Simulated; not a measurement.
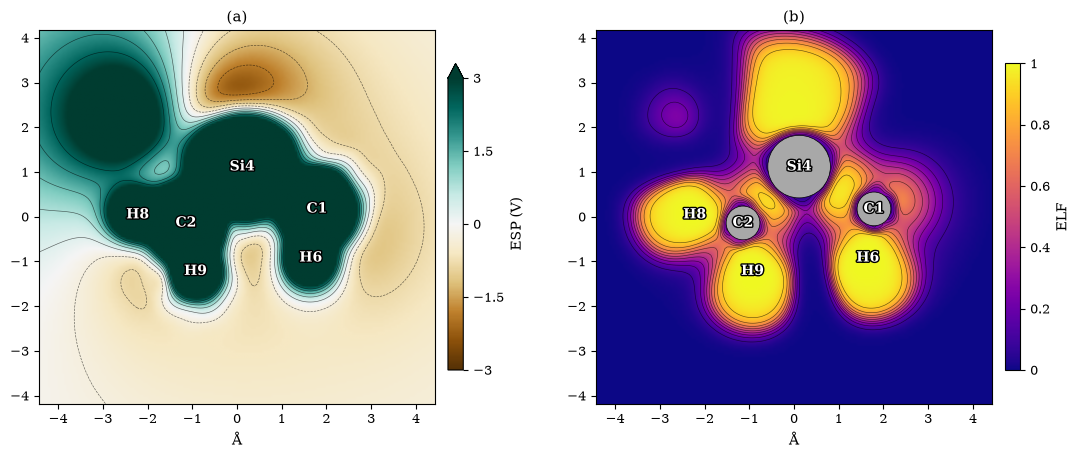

Figure. C2H5KSi. (a) molecular electrostatic potential; (b) ELF on the plane of atoms Si4, C1 and H6. Grey discs cover the atomic cores in the ELF map.

Geometry: r2SCAN-D4/def2-SVP.

Level of theory: isolated molecule in a Gaussian basis; Kohn-Sham density functional theory, functional PBE0.

Input file:

```
basis:
  gaussian:
    orbitals: def2-TZVPD
crystal:
  periodic: [false, false, false]
  atoms:
    - symbol: C
      position_ang: [-1.543786, 0.268424, -2.238024]
    - symbol: C
      position_ang: [1.084377, -0.205664, -0.997802]
    - symbol: K
      position_ang: [2.612285, 2.308063, -0.921614]
    - symbol: Si
      position_ang: [-0.125606, 1.076648, -1.223293]
    - symbol: H
      position_ang: [-2.486878, 0.297978, -1.663978]
    - symbol: H
      position_ang: [-1.329526, -0.783940, -2.491691]
    - symbol: H
      position_ang: [-1.735596, 0.824340, -3.172160]
    - symbol: H
      position_ang: [1.963735, -0.139166, -0.327420]
    - symbol: H
      position_ang: [0.947214, -1.247897, -1.333052]
hamiltonian:
  xc: {name: PBE0}
output:
  forces: true
  orbitals: {seedname: orbitals}
```

Run with:

```sh
dft run input.yaml --threads 2 --pin off --max-ram 4350MiB --events-out events.jsonl --progress --plain --runs-dir runs
```

**Describe what can be read from this map.**

Atoms in the plane: C, Si and H. C–Si (1.78 Å): the ELF peaks at about 0.95 between the atoms; a covalent bond. C–H (1.10 Å): the ELF climbs to about 1 towards the hydrogen, as it does in any bond to H; a covalent bond by its length. C–Si (1.92 Å): the ELF peaks at about 0.95 between the atoms; a shared electron pair. Outside the dense part of the molecule the potential is most negative (−2.3 V) near C1.

Time and hardware: the run behind this (9 atoms in its input) took 6.9 s (wall time) on 2 threads of Arm Neoverse V1. The host was shared, so the time is rough. The program was a development build.
